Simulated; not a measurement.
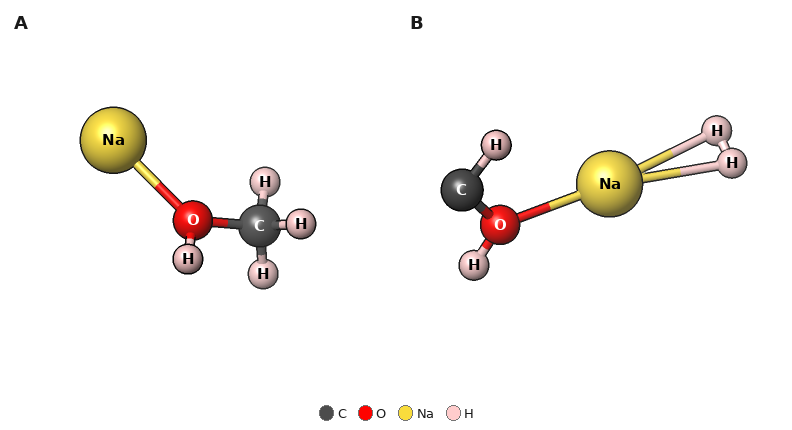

2 stationary structures of one formula. The species has charge +1 and is a spin singlet. Geometries: PBE0-D4/def2-TZVP. Electronic energies: RHF-CCSD(T) (frozen core)/def2-TZVPP, without zero-point energy. No frequency run is at hand to confirm each as a minimum. Each is one conformer, not always the lowest.

**Rank them by energy, lowest first.**

A is lowest (Cs); B lies 4.038 eV above it.

Give E(B) − E(A) in eV at these levels too: B3LYP-D4/def2-TZVPP; PBE-D4/def2-TZVPP; r2SCAN-D4/def2-TZVPP; PBE0-D4/def2-TZVP; PBE0-D4/def2-TZVPP; RHF-CCSD(T) (frozen core)/def2-TZVPP; ωB97M-V/def2-TZVPP.

```json
{"level": "B3LYP-D4/def2-TZVPP", "E(B) − E(A) (eV)": "+4.073"}
{"level": "PBE-D4/def2-TZVPP", "E(B) − E(A) (eV)": "+4.162"}
{"level": "r2SCAN-D4/def2-TZVPP", "E(B) − E(A) (eV)": "+4.242"}
{"level": "PBE0-D4/def2-TZVP", "E(B) − E(A) (eV)": "+4.297"}
{"level": "PBE0-D4/def2-TZVPP", "E(B) − E(A) (eV)": "+4.299"}
{"level": "RHF-CCSD(T) (frozen core)/def2-TZVPP", "E(B) − E(A) (eV)": "+4.038"}
{"level": "ωB97M-V/def2-TZVPP", "E(B) − E(A) (eV)": "+4.059"}
```

Run times: 14 timed runs behind this (inputs of 7 atoms) needed 1.1 to 53 s of wall time each (median 2.2 s), on 2 threads of Arm Neoverse V2. Of these: PBE-D4/def2-TZVPP (2 runs), 1.1 to 1.2 s each; PBE0-D4/def2-TZVP, 53 s. Each time covers all that its run computed. The hosts were shared, so the times are rough. The program was a development build.
